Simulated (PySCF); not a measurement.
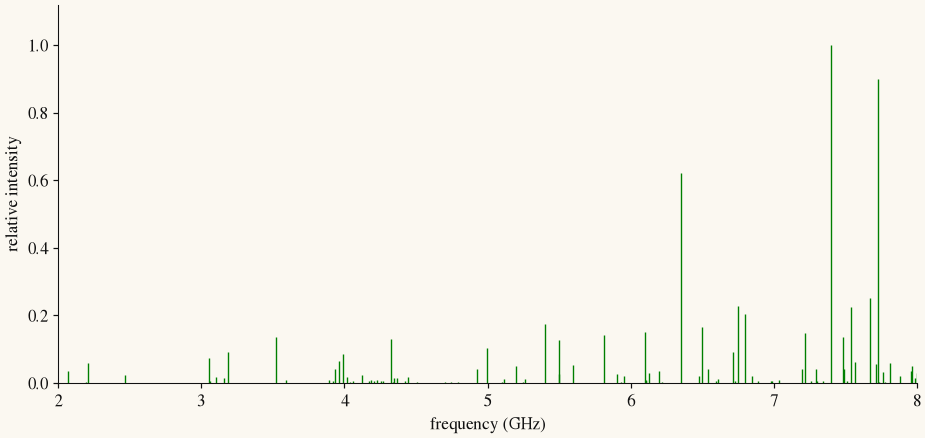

C₃H₄BBrF₂, SMILES B/C(F)=C(\Br)CF. Simulated rotational absorption lines between 2 and 8 GHz at 3 K: rigid rotor with the equilibrium constants and dipole of one optimised conformer (PBE0-D3(BJ)/def2-SVP, PySCF), commonest isotopes; no centrifugal distortion, hyperfine structure, internal rotation or nuclear-spin weights; lines within 1 MHz of each other are summed.

### What are the rotational constants, and what kind of rotor is it?

Rotational constants A, B, C = 2.104, 1.415, 0.8669 GHz; Ray's κ = −0.11, an asymmetric top midway between the limits.

### Assign the strongest lines, as J(Ka,Kc).

```csv
GHz,upper,lower,type,relative intensity
7.40,"2(2,0)","1(1,0)",c,1.00
7.73,"2(2,1)","1(1,1)",c,0.90
6.35,"2(1,1)","1(0,1)",c,0.62
7.67,"6(5,2)","6(4,2)",c,0.25
```

Caveats: coarse grid, loose stop and no frequency check, small forces are noise and the end may be a saddle.

Timing: the PBE0-D3(BJ)/def2-SVP geometry optimisation behind this (11 atoms in its input) took 2 min of wall time on one thread of Arm Neoverse V1, with a peak memory of 0.51 GiB. The host was shared, so the time is rough.
